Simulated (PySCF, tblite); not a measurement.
**C₃H₃Br₂ClSi: geometry, infrared bands and NMR shifts**

Aim: predict the infrared bands and NMR shifts of C₃H₃Br₂ClSi (`C#C[Si@](Cl)(Br)CBr`).

Computed with tblite 0.8.0 and PySCF 2.14.0, with density-fitted response routines of our own, on a single molecule in the gas phase. Atoms count from 0, in the outputs and in this text.

## Step 1: Starting geometry

10 atoms, charge 0, multiplicity 1; geometry from: force field or distance geometry start.

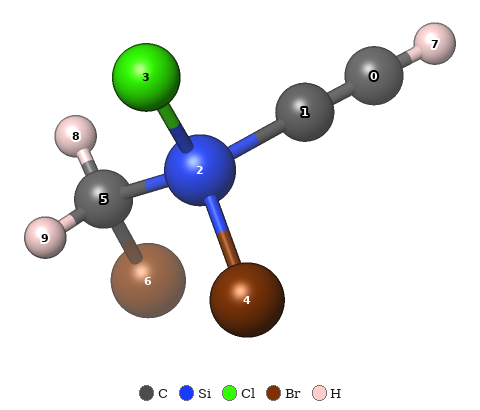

The starting geometry (carbon dark grey, silicon blue, chlorine green, bromine brown, hydrogen pink), atoms numbered; sticks join atoms by distance.

## Step 2: Geometry optimisation with GFN2-xTB

The job: settings as JSON, then the geometry in Å.

```
{"job": {"kind": "relax", "xc": "GFN2-xTB", "basis": "xTB"}, "charge": 0, "multiplicity": 1}
C      2.690900    -0.237900    -0.142900
C      1.539000     0.142100    -0.062800
Si    -0.221800     0.718000     0.092900
Cl    -0.504700     2.221800    -1.309500
Br    -0.514000     1.623100     2.106600
C     -1.492300    -0.580000    -0.214400
Br    -1.255500    -2.095900     0.986500
H      3.700800    -0.557700    -0.213000
H     -1.419000    -0.999700    -1.219700
H     -2.514400    -0.229100    -0.046300
```

Run with:

```console
> OMP_NUM_THREADS=1 python probes_run.py task.json out
```

The driver reads the jobs from task.json and runs them one after another.

What it wrote:

```text
step      E/eV     max force
  0    -609.33534    2.025
  1    -609.37773    2.511
  2    -609.40061    1.419
  3    -609.41843    0.275
  4    -609.42083    0.132
  5    -609.42287    0.156
  6    -609.42399    0.122
  7    -609.42510    0.096
  8    -609.42585    0.075
  9    -609.42642    0.074
 10    -609.42682    0.057
 11    -609.42718    0.073
 12    -609.42755    0.075
 13    -609.42784    0.046
 14    -609.42808    0.045
 15    -609.42833    0.049
 16    -609.42869    0.088
 17    -609.42922    0.106
 18    -609.42989    0.085
 19    -609.43049    0.071
 20    -609.43086    0.046
 21    -609.43113    0.046
 22    -609.43142    0.057
 23    -609.43175    0.078
 24    -609.43211    0.081
 25    -609.43250    0.068
 26    -609.43290    0.066
 27    -609.43327    0.061
 28    -609.43357    0.054
 29    -609.43377    0.046
 30    -609.43392    0.051
 31    -609.43407    0.048
 32    -609.43424    0.061
 33    -609.43437    0.048
 34    -609.43445    0.022
 35    -609.43450    0.022
 36    -609.43456    0.025
 37    -609.43466    0.041
 38    -609.43479    0.046
 39    -609.43492    0.041
 40    -609.43502    0.039
 41    -609.43512    0.035
 42    -609.43527    0.042
 43    -609.43545    0.050
 44    -609.43561    0.036
 45    -609.43568    0.023
 46    -609.43573    0.023
 47    -609.43580    0.030
 48    -609.43591    0.038
 49    -609.43603    0.038
 50    -609.43612    0.021
 51    -609.43615    0.019
 52    -609.43617    0.020
 53    -609.43621    0.021
 54    -609.43627    0.026
 55    -609.43632    0.021
 56    -609.43636    0.015
 57    -609.43639    0.017
 58    -609.43643    0.026
 59    -609.43650    0.039
 60    -609.43660    0.044
 61    -609.43669    0.032
 62    -609.43673    0.016
 63    -609.43674    0.014
 64    -609.43676    0.015
 65    -609.43680    0.025
 66    -609.43686    0.030
 67    -609.43692    0.022
 68    -609.43696    0.021
 69    -609.43698    0.016
 70    -609.43700    0.016
 71    -609.43704    0.021
 72    -609.43709    0.035
 73    -609.43715    0.038
 74    -609.43719    0.025
 75    -609.43722    0.015
 76    -609.43724    0.016
 77    -609.43727    0.027
 78    -609.43731    0.037
 79    -609.43736    0.037
 80    -609.43740    0.017
 81    -609.43741    0.009
```

Along the way: (not every step is listed)

| step | energy from step 0 (eV) | largest force (eV/Å) |
| --- | --- | --- |
| 0 | 0.0000 | 2.0251 |
| 1 | -0.0424 | 2.5114 |
| 2 | -0.0653 | 1.4192 |
| 3 | -0.0831 | 0.2749 |
| 4 | -0.0855 | 0.1324 |
| 5 | -0.0875 | 0.1562 |
| 6 | -0.0887 | 0.1219 |
| 7 | -0.0898 | 0.0961 |
| 8 | -0.0905 | 0.0752 |
| 14 | -0.0927 | 0.0449 |
| 20 | -0.0955 | 0.0456 |
| 26 | -0.0976 | 0.0662 |
| 32 | -0.0989 | 0.0610 |
| 38 | -0.0995 | 0.0457 |
| 44 | -0.1003 | 0.0362 |
| 50 | -0.1008 | 0.0213 |
| 56 | -0.1010 | 0.0154 |
| 62 | -0.1014 | 0.0164 |
| 68 | -0.1016 | 0.0213 |
| 74 | -0.1019 | 0.0250 |
| 76 | -0.1019 | 0.0163 |
| 77 | -0.1019 | 0.0269 |
| 78 | -0.1020 | 0.0370 |
| 79 | -0.1020 | 0.0374 |
| 80 | -0.1021 | 0.0172 |
| 81 | -0.1021 | 0.0085 |

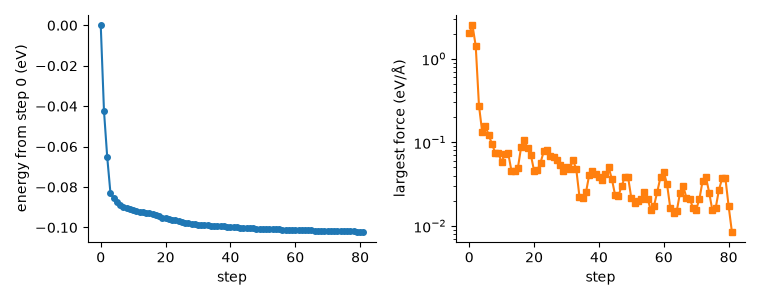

Energy and force, step by step.

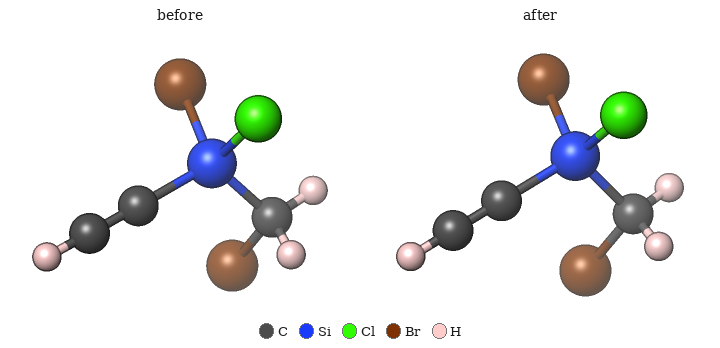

Before and after, at one scale.

Close pairs (by a distance rule), those that changed most:

| bond | before (Å) | after (Å) | change (Å) |
| --- | --- | --- | --- |
| Si2–C5 | 1.842 | 1.910 | +0.068 |
| Si2–Cl3 | 2.076 | 2.021 | -0.055 |
| C1–Si2 | 1.859 | 1.842 | -0.017 |
| C0–C1 | 1.216 | 1.202 | -0.013 |
| C5–Br6 | 1.948 | 1.960 | +0.011 |
| C0–H7 | 1.062 | 1.052 | -0.009 |
| Si2–Br4 | 2.227 | 2.221 | -0.006 |
| C5–H9 | 1.094 | 1.089 | -0.005 |

The end geometry stands in the next job.

## Step 3: Vibrational analysis with GFN2-xTB

The job: settings as JSON, then the geometry in Å.

```
{"job": {"kind": "ir", "xc": "GFN2-xTB", "basis": "xTB"}, "charge": 0, "multiplicity": 1}
C      2.617744    -0.290356    -0.070275
C      1.507794     0.171269    -0.054446
Si    -0.208843     0.835691     0.024039
Cl    -0.543517     2.247816    -1.382624
Br    -0.516456     1.674253     2.057489
C     -1.471322    -0.578041    -0.209539
Br    -0.968129    -2.164076     0.825699
H      3.590506    -0.690792    -0.092865
H     -1.529549    -0.898950    -1.246706
H     -2.469345    -0.302160     0.126699
```

What it wrote:

```text
mode    cm-1     km/mol
  1      24.4      3.01
  2      58.3      0.56
  3      78.1      1.49
  4      98.8      4.69
  5     120.5      4.55
  6     158.4     10.55
  7     173.4      6.41
  8     269.3     32.08
  9     289.2     37.21
 10     372.5     27.84
 11     510.5     87.96
 12     560.6     44.73
 13     677.3     63.41
 14     684.4     16.17
 15     687.7     97.68
 16     725.6    127.63
 17     764.5     94.92
 18    1079.7     14.30
 19    1179.8      6.47
 20    1418.0     24.14
 21    2207.0     67.38
 22    2993.0      9.70
 23    3008.2      6.20
 24    3361.6      5.35
```

Which atoms move in the most intense modes:

| cm⁻¹ | km/mol | atoms |
| --- | --- | --- |
| 289 | 37.2 | C1 65 %, Cl3 15 % |
| 510 | 88.0 | Si2 59 %, Cl3 29 % |
| 561 | 44.7 | C5 73 %, Br6 11 % |
| 677 | 63.4 | Si2 23 %, H7 17 %, C0 17 %, C5 17 % |
| 688 | 97.7 | H7 68 %, C0 16 % |
| 726 | 127.6 | H8 31 %, C5 30 %, H9 18 %, Si2 14 % |
| 764 | 94.9 | Si2 42 %, C5 31 % |
| 2207 | 67.4 | C1 56 %, C0 34 % |

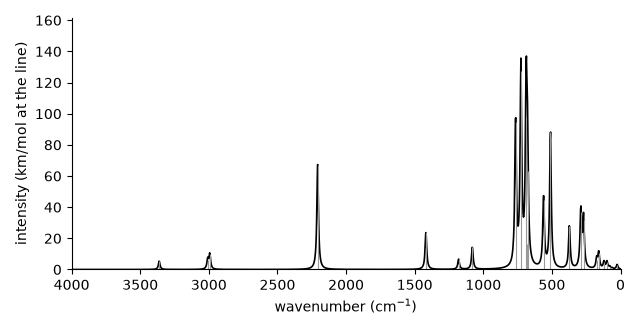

The infrared spectrum from these modes, unscaled. Lines are broadened to a width of 14 cm⁻¹ (Lorentzian).

## Step 4: Shielding tensors: PBE0/pcSseg-1

Settings changed since step 3:

```diff
@@ -1,2 +1,2 @@
-{"job": {"kind": "ir", "xc": "GFN2-xTB", "basis": "xTB"}, "charge": 0, "multiplicity": 1}
+{"job": {"kind": "nmr", "xc": "PBE0", "basis": "pcSseg-1"}, "charge": 0, "multiplicity": 1}
 C      2.617744    -0.290356    -0.070275
```

With the program's defaults for keys left out, this is: GIAO PBE0/pcSseg-1 NMR shielding, non-relativistic, gas phase.

What it wrote:

```text
coarse grid: 50352 points
cycle   1  E = -6012.5068427106  dE = -1.648e+00  |g| = 1.044e+00  |ddm| = 3.465e+00
cycle   2  E = -6012.5081040719  dE = -1.261e-03  |g| = 6.396e-01  |ddm| = 1.089e+00
cycle   3  E = -6012.5633243943  dE = -5.522e-02  |g| = 2.018e-01  |ddm| = 7.511e-01
cycle   4  E = -6012.5722732813  dE = -8.949e-03  |g| = 9.471e-02  |ddm| = 2.652e-01
cycle   5  E = -6012.5742132251  dE = -1.940e-03  |g| = 2.925e-02  |ddm| = 8.251e-02
cycle   6  E = -6012.5744144483  dE = -2.012e-04  |g| = 6.131e-03  |ddm| = 2.165e-02
cycle   7  E = -6012.5744233851  dE = -8.937e-06  |g| = 1.591e-03  |ddm| = 6.962e-03
final grid: 99560 points
cycle   8  E = -6012.5744541046  dE =  8.076e-07  |g| = 2.407e-03  |ddm| = 3.910e-03
cycle   9  E = -6012.5744517325  dE =  2.372e-06  |g| = 3.891e-03  |ddm| = 5.389e-03
cycle  10  E = -6012.5744556051  dE = -3.873e-06  |g| = 4.488e-04  |ddm| = 3.224e-03
cycle  11  E = -6012.5744556547  dE = -4.967e-08  |g| = 8.799e-05  |ddm| = 3.412e-04
cycle  12  E = -6012.5744556566  dE = -1.884e-09  |g| = 1.265e-05  |ddm| = 8.327e-05
cycle  13  E = -6012.5744556567  dE = -3.638e-11  |g| = 1.738e-06  |ddm| = 1.597e-05
converged SCF energy = -6012.5744556567

GIAO shielding tensors (ppm)
atom      isotropic    diamagn.    paramagn.     s11        s22        s33       span
  0 C       79.956     259.081    -179.126     -2.193      6.152    235.908    238.101
  1 C      100.707     260.107    -159.401      1.639      9.347    291.134    289.495
  2 Si     346.782     874.690    -527.907    310.139    358.623    371.585     61.446
  3 Cl     848.334    1146.383    -298.048    758.197    822.223    964.583    206.386
  4 Br    2448.323    3123.780    -675.457   2183.838   2326.585   2834.546    650.708
  5 C      152.503     251.610     -99.107    131.049    153.355    173.105     42.056
  6 Br    2375.212    3121.772    -746.560   2011.306   2076.158   3038.172   1026.866
  7 H       29.303      32.214      -2.911     23.999     24.478     39.432     15.433
  8 H       28.805      29.134      -0.329     21.222     28.765     36.427     15.205
  9 H       28.711      28.207       0.504     22.794     28.006     35.334     12.541
```

Wall time 82 s (1 thread of Arm Neoverse N1, shared host); peak memory 0.91 GiB.

The references, computed at this level on geometries of the same kind, shield at (ppm): ¹H TMS 31.72, ¹³C TMS 186.9, ²⁹Si TMS 349.2, ³⁵Cl HCl 950, ⁷⁹Br HBr 2622. Their shielding less the atom's gives the shift. The references are single molecules in the gas phase.

| atoms | environment | σ (ppm) | δ (ppm) | δ scaled to CDCl3 |
| --- | --- | --- | --- | --- |
| C0 | terminal alkyne carbon | 80.0 | 107.0 | 102.5 |
| C1 | alkyne carbon | 100.7 | 86.2 | 82.2 |
| C5 | sp3 CH2 bonded to Br and Si | 152.5 | 34.4 | 16.8 |
| H9 | hydrogen on an sp3 CH2 bonded to Br and Si | 28.71 | 3.01 | 2.94 |
| H8 | hydrogen on an sp3 CH2 bonded to Br and Si | 28.80 | 2.91 | 2.85 |
| H7 | hydrogen on a terminal alkyne carbon | 29.30 | 2.41 | 2.38 |
| Si2 | silicon bonded to 2 C, Br, Cl | 346.8 | 2.4 | – |
| Cl3 | chlorine bonded to Si | 848 | 101 | – |
| Br6 | bromine bonded to C | 2375 | 247 | – |
| Br4 | bromine bonded to Si | 2448 | 174 | – |

The scaled column applies a straight-line fit of computed shieldings to shifts measured in CDCl3, with any fitted terms for Cl, Br or S neighbours (root-mean-square error 0.16 ppm for H, 1.9 ppm for C).

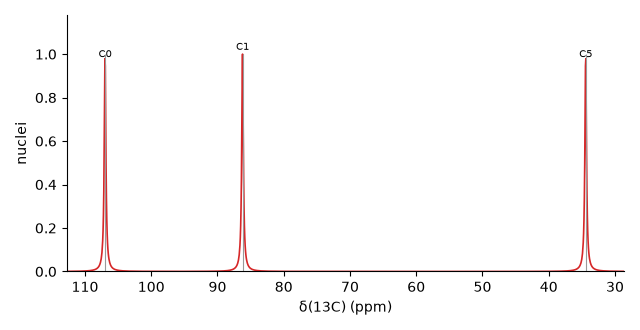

¹³C lines at the computed shifts, without couplings. Lines are broadened to a width of 0.29 ppm (Lorentzian).

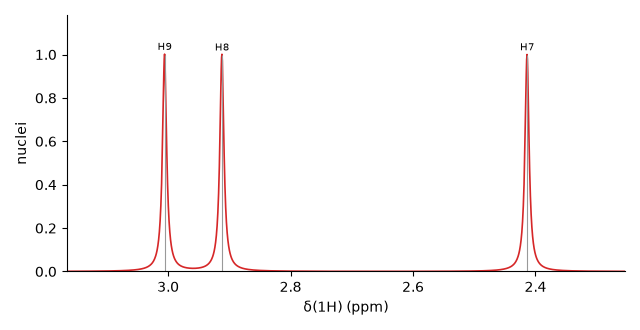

¹H lines at the computed shifts, without couplings. Lines are broadened to a width of 0.01 ppm (Lorentzian).

The run also stored atomic charges by several schemes (e):

| atoms | Mulliken | IAO | Hirshfeld | ESP fit |
| --- | --- | --- | --- | --- |
| C0 | -0.16 | -0.14 | -0.05 | -0.33 |
| C1 | -0.18 | -0.35 | -0.17 | -0.01 |
| Si2 | 1.12 | 1.02 | 0.36 | 0.24 |
| Cl3 | -0.26 | -0.27 | -0.09 | -0.07 |
| Br4 | -0.32 | -0.22 | -0.09 | -0.06 |
| C5 | -0.50 | -0.59 | -0.14 | -0.58 |
| Br6 | -0.15 | -0.03 | -0.03 | -0.04 |

IAO charges:

| atom | value (e) |
| --- | --- |
| C0 | -0.14 |
| C1 | -0.35 |
| Si2 | 1.02 |
| Cl3 | -0.27 |
| Br4 | -0.22 |
| C5 | -0.59 |
| Br6 | -0.03 |
| H7 | 0.21 |
| H8 | 0.19 |
| H9 | 0.19 |

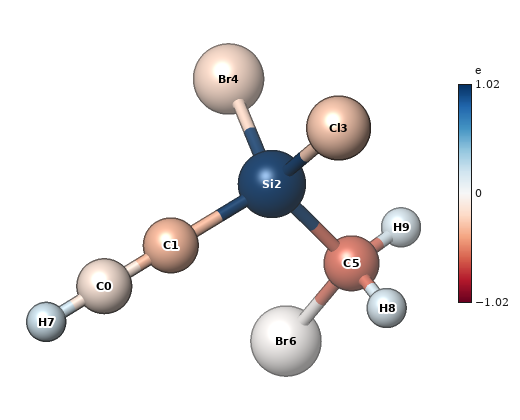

IAO charges, as colours on the atoms.

Mayer bond orders: C0–C1 2.55, C1–Si2 0.93, Si2–Cl3 1.04, Si2–Br4 0.98, Si2–C5 0.85, C5–Br6 1.00.

The fields below are evaluated on a grid from the run's orbitals.

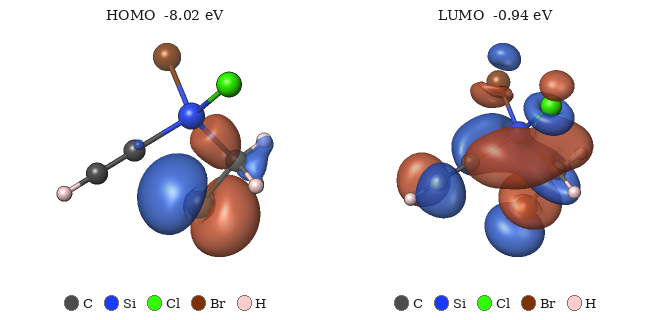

Frontier orbitals at PBE0/pcSseg-1; each surface holds 70 % of the orbital's density, blue and red mark the sign.

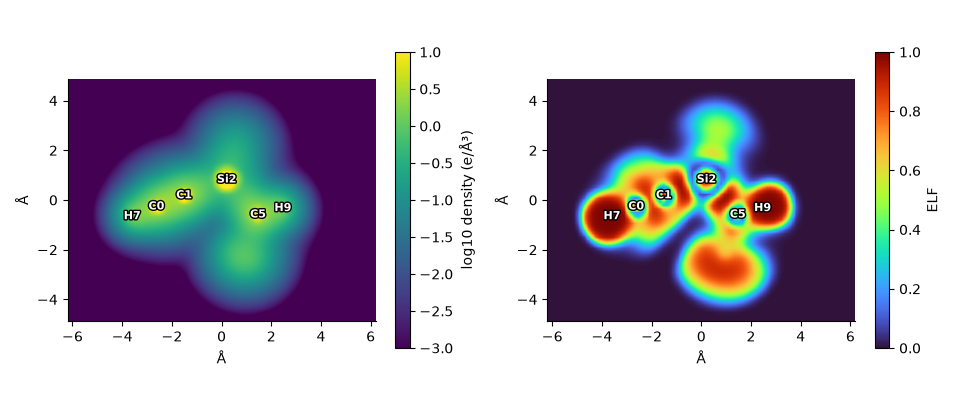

Density (left) and ELF (right) in a plane through or near 6 of the atoms.

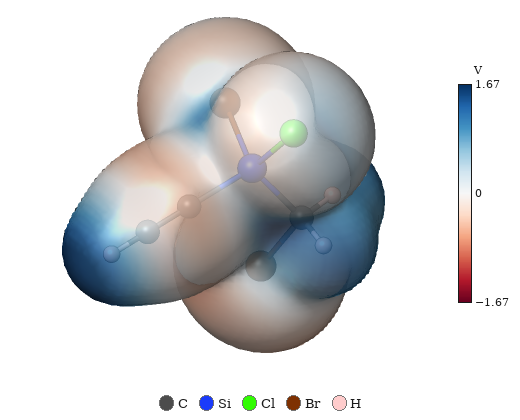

The potential that a unit positive charge feels on the 0.002 e/bohr³ surface, from -0.69 V near Br6 to 1.67 V near H7.

## Step 5: What came out

```
                                 quantity                  value
strongest single infrared mode (GFN2-xTB)   726 cm⁻¹, 128 km/mol
             zero-point energy (GFN2-xTB)          30.7 kcal/mol
   ¹³C shifts against TMS (PBE0/pcSseg-1)  107.0, 86.2, 34.4 ppm
    ¹H shifts against TMS (PBE0/pcSseg-1)   3.01, 2.91, 2.41 ppm
  ²⁹Si shifts against TMS (PBE0/pcSseg-1)                2.4 ppm
  ³⁵Cl shifts against HCl (PBE0/pcSseg-1)                101 ppm
  ⁷⁹Br shifts against HBr (PBE0/pcSseg-1)           247, 174 ppm
    surface potential, least and greatest     -0.69 V and 1.67 V
```

What this shows: Over 81 steps the energy fell by 0.102 eV; of the close pairs, Si2–C5 changed most, 1.842 to 1.910 Å. All 24 modes are real, so the xTB geometry is a minimum. The strongest single mode, at 726 cm⁻¹, is carried by H8, C5, H9, Si2. Unscaled tight-binding wavenumbers are off by several per cent, some by more. Its intensities can rank the bands wrongly. C5 stands next to heavy halogen, whose spin-orbit shielding this run leaves out, so the computed shift lies too far downfield, most of all for carbon beside Br or I. At PBE0/pcSseg-1: Shielding is most anisotropic at Br6 (span 1027 ppm, paramagnetic term -747 ppm). At PBE0/pcSseg-1, counted by nearest atom on the grid, the HOMO lies on Br6 77 %; C5 6 %, the LUMO on Br6 19 %; Si2 18 %. Spin-orbit coupling is left out, which matters for shieldings and couplings at and beside the heavy atoms.
